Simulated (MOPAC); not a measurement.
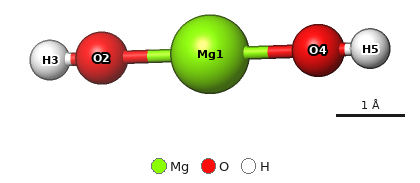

Figure 1. The structure (ball-and-stick view, seen at a tilt; atoms are numbered from 1 in the order of the input). Sticks mark near contacts. Bond lengths as drawn: H–O 0.83 Å and Mg–O 1.73 Å.

# Property calculation of MgH2O2

MgH2O2 (Mg(OH)2), computed with PM6-D3, closed shell, dispersion D3 (MOPAC 23.2.5).

The geometry was optimised with PM6-D3.

## Input (calc.mop)
```
pm6-d3 super singlet bonds 1scf prtint aux(precision=9) threads=1


Mg -0.064546 1 0.051782 1 0.012352 1
O -0.211376 1 0.510972 1 1.675767 1
H -0.281514 1 0.733047 1 2.473916 1
O 0.082031 1 -0.406904 1 -1.651195 1
H 0.152105 1 -0.628062 1 -2.449607 1
```

Run on 1 thread of Intel Xeon (Sapphire Rapids), 128 GiB of memory available, shared host.

Launch command:
```bash
mopac calc.mop
```

## Output
```
MOPAC v23.2.5
PM6-D3 CALCULATION RESULTS

 *  PM6-D3     - CORRECT DISPERSION USING D3 METHOD
 *  SINGLET    - SPIN STATE DEFINED AS A SINGLET
 *  1SCF       - DO 1 SCF AND THEN STOP
 *  THREADS=1  - MULTI-THREADING NOT USED
 *  PRTINT     - INTERATOMIC DISTANCES TO BE PRINTED
 *  AUX        - OUTPUT AUXILIARY INFORMATION
 *  BONDS      - FINAL BOND-ORDER MATRIX TO BE PRINTED
 *  SUPER      - PRINT SUPERDELOCALIZABILITIES
pm6-d3 super singlet bonds 1scf prtint aux(precision=9) threads=1

   ATOM   CHEMICAL          X               Y               Z
  NUMBER   SYMBOL      (ANGSTROMS)     (ANGSTROMS)     (ANGSTROMS)

     1      Mg         -0.06454600  *   0.05178200  *   0.01235200  *
     2       O         -0.21137600  *   0.51097200  *   1.67576700  *
     3       H         -0.28151400  *   0.73304700  *   2.47391600  *
     4       O          0.08203100  *  -0.40690400  *  -1.65119500  *
     5       H          0.15210500  *  -0.62806200  *  -2.44960700  *

          CARTESIAN COORDINATES

    NO.       ATOM           X           Y           Z

     1        Mg         -0.0645      0.0518      0.0124
     2         O         -0.2114      0.5110      1.6758
     3         H         -0.2815      0.7330      2.4739
     4         O          0.0820     -0.4069     -1.6512
     5         H          0.1521     -0.6281     -2.4496

           Empirical Formula: H2 O2 Mg  =     5 atoms

      MOLECULAR POINT GROUP   :   D*h

 SINGLET STATE CALCULATION

      RHF CALCULATION, NO. OF DOUBLY OCCUPIED LEVELS = 8

            INTERATOMIC DISTANCES

                 Mg  1       O  2       H  3       O  4       H  5
 ------------------------------------------------------------------
    Mg    1   0.000000
     O    2   1.731867   0.000000
     H    3   2.563298   0.831432   0.000000
     O    4   1.731839   3.463706   4.295136   0.000000
     H    5   2.563273   4.295140   5.126570   0.831434   0.000000

 -------------------------------------------------------------------------------
 pm6-d3 super singlet bonds 1scf prtint aux(precision=9) threads=1

     1SCF WAS SPECIFIED, SO BFGS WAS NOT USED
     SCF FIELD WAS ACHIEVED

                              PM6-D3 CALCULATION

          FINAL HEAT OF FORMATION =       -114.64118 KCAL/MOL =    -479.65868 KJ/MOL

          COSMO AREA              =         81.54 SQUARE ANGSTROMS
          COSMO VOLUME            =         60.40 CUBIC ANGSTROMS

          IONIZATION POTENTIAL    =         11.922613 EV
          HOMO LUMO ENERGIES (EV) =        -11.923  0.079
          NO. OF FILLED LEVELS    =          8
          MOLECULAR WEIGHT        =         58.3196         POINT GROUP:  D*h

          MOLECULAR DIMENSIONS (Angstroms)

            Atom       Atom       Distance
            H     5    H     3     5.12657
            O     2    H     3     0.00139
           Mg     1    H     5     0.00026

          SCF CALCULATIONS        =          1

          WALL-CLOCK TIME         =      0.012 SECONDS
          COMPUTATION TIME        =      0.011 SECONDS

   ATOM   CHEMICAL          X               Y               Z
  NUMBER   SYMBOL      (ANGSTROMS)     (ANGSTROMS)     (ANGSTROMS)

     1      Mg         -0.06454600  *   0.05178200  *   0.01235200  *
     2       O         -0.21137600  *   0.51097200  *   1.67576700  *
     3       H         -0.28151400  *   0.73304700  *   2.47391600  *
     4       O          0.08203100  *  -0.40690400  *  -1.65119500  *
     5       H          0.15210500  *  -0.62806200  *  -2.44960700  *

                             CARTESIAN COORDINATES

   1   Mg       -0.064546000     0.051782000     0.012352000
   2    O       -0.211376000     0.510972000     1.675767000
   3    H       -0.281514000     0.733047000     2.473916000
   4    O        0.082031000    -0.406904000    -1.651195000
   5    H        0.152105000    -0.628062000    -2.449607000

            INTERATOMIC DISTANCES

                 Mg  1       O  2       H  3       O  4       H  5
 ------------------------------------------------------------------
    Mg    1   0.000000
     O    2   1.731867   0.000000
     H    3   2.563298   0.831432   0.000000
     O    4   1.731839   3.463706   4.295136   0.000000
     H    5   2.563273   4.295140   5.126570   0.831434   0.000000

           Empirical Formula: H2 O2 Mg  =     5 atoms

      MOLECULAR POINT GROUP   :   D*h

                  EIGENVALUES
 -28.25306 -28.15618 -18.25040 -17.52738 -12.27156 -12.27156 -11.92262 -11.92261
   0.07872   4.34334   4.34334   5.84013   7.53650   7.83713

           SUPERDELOCALIZABILITIES

 Mulliken electronegativity:        5.921947
 Parr & Pople absolute hardness:    6.000666
 Schuurmann MO shift alpha:        -5.921947

 Ehomo:                           -11.922613
 Elumo:                             0.078719

  a   n        Dn(r)        De(r)   q(r) - Z(r)

 Mg   1    -0.762748    -0.079690    -0.946630
  O   2    -0.109575    -0.827757    -6.863730
  O   4    -0.109576    -0.827742    -6.863722

 Total:    -0.981898    -1.735189

  a   n        piS(r)

 Mg   1    -0.072944
  O   2    -0.068748
  O   4    -0.068725

 Total:    -0.210417

  a   n       homo-1         homo         lumo       lumo+1

 Mg   1     0.000012     0.000000    70.880380    97.299250
  O   2    50.017033    50.017195    12.282137     1.350318
  O   4    49.982951    49.982805    12.281969     1.350419

              NET ATOMIC CHARGES AND DIPOLE CONTRIBUTIONS

  ATOM NO.   TYPE          CHARGE      No. of ELECS.   s-Pop       p-Pop
    1         Mg           1.053369        0.9466     0.51167     0.43497
    2          O          -0.863730        6.8637     1.53457     5.32916
    3          H           0.337040        0.6630     0.66296
    4          O          -0.863721        6.8637     1.53457     5.32916
    5          H           0.337041        0.6630     0.66296
 DIPOLE           X         Y         Z       TOTAL
 POINT-CHG.     0.001     0.000    -0.000     0.001
 HYBRID         0.000    -0.000     0.000     0.000
 SUM            0.001     0.000    -0.000     0.001

          ATOMIC ORBITAL ELECTRON POPULATIONS

     Atom    s        px        py        pz
    1 Mg   0.51167   0.05597   0.07319   0.30580
    2  O   1.53457   1.96878   1.93113   1.42925
    3  H   0.66296
    4  O   1.53457   1.96879   1.93139   1.42898
    5  H   0.66296

          BONDING CONTRIBUTION OF EACH M.O.

  1.5284  1.5387  1.6040  1.4957  0.1577  0.1577  0.0540  0.0540 -1.5682 -0.2117
 -0.2117 -1.0647 -1.7747 -1.7592

            (VALENCIES)   BOND ORDERS

     1 Mg     (1.519)     2  O 0.757     4  O 0.757

     2  O     (1.649)     3  H 0.882     1 Mg 0.757

     3  H     (0.886)     2  O 0.882

     4  O     (1.649)     5  H 0.882     1 Mg 0.757

     5  H     (0.886)     4  O 0.882

 *                    *
 * JOB ENDED NORMALLY *
 *                    *

 TOTAL JOB TIME:             0.02 SECONDS

 == MOPAC DONE ==
```

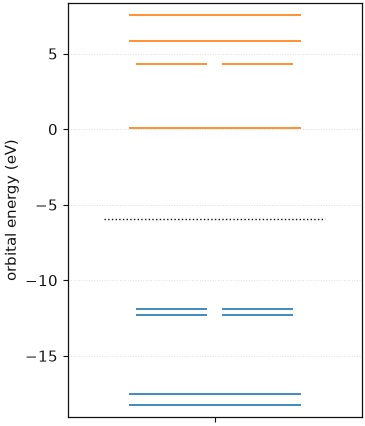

Figure 2. Orbital energies near the frontier; the dotted line parts filled from empty levels, and levels within 0.02 eV of each other stand side by side. Highest filled −11.92 eV, lowest empty 0.08 eV, 12.00 eV apart.

## Key numbers

- outcome: converged
- heat of formation: −114.64 kcal/mol
- basis functions: 14
- HOMO: −11.92 eV
- LUMO: 0.08 eV
- dipole moment: 0.00 D
- peak memory: 0.11 GiB

## Notes

MOPAC's energies along a path are heats of formation.
